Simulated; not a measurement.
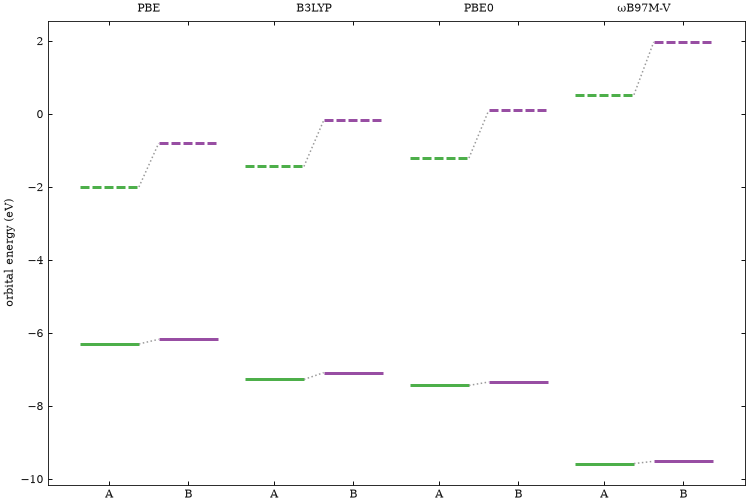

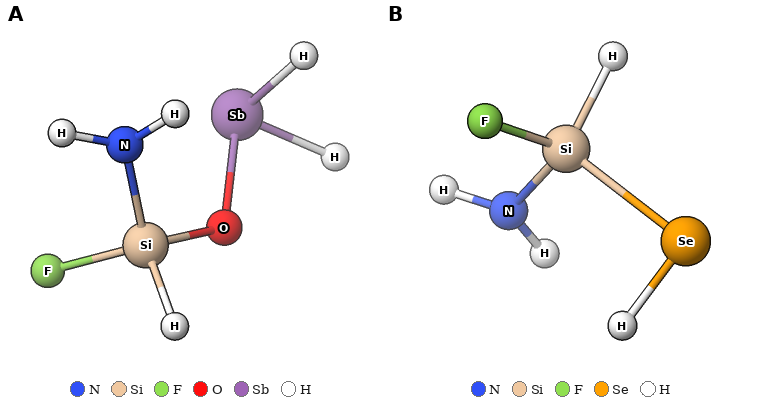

One change: A, SiSbNH₅OF (SMILES N[Si@@H](F)[O][SbH2]), becomes B, SiNH₄SeF (SMILES N[Si@@H](F)[SeH]). SbH₂O (bound through O) on Si is replaced by SeH. HOMO (solid) and LUMO (dashed) computed in def2-TZVPP at PBE0-D4/def2-TZVP geometries, both minima by their frequencies, gas phase. Empty levels above zero depend strongly on the basis.

What does the change do to HOMO and LUMO?

Answer. PBE: the HOMO rises by 0.13 eV, the LUMO rises by 1.20 eV, and the separation goes from 4.30 to 5.37 eV. B3LYP: the HOMO rises by 0.19 eV, the LUMO rises by 1.26 eV, and the separation goes from 5.83 to 6.91 eV. PBE0: the HOMO rises by 0.09 eV, the LUMO rises by 1.31 eV, and the separation goes from 6.23 to 7.44 eV. ωB97M-V: the HOMO rises by 0.06 eV, the LUMO rises by 1.45 eV, and the separation goes from 10.10 to 11.49 eV.

Do the functionals agree on the effect?

Answer. They agree on the direction for both levels; the HOMO shift lies between 0.06 and 0.19 eV and the LUMO shift between 1.20 and 1.45 eV, while the separations themselves differ by up to 6.1 eV between functionals.

Note: core potentials past krypton; spin-orbit coupling is left out, and with Sb it can shift these values; one conformer of each flexible molecule.
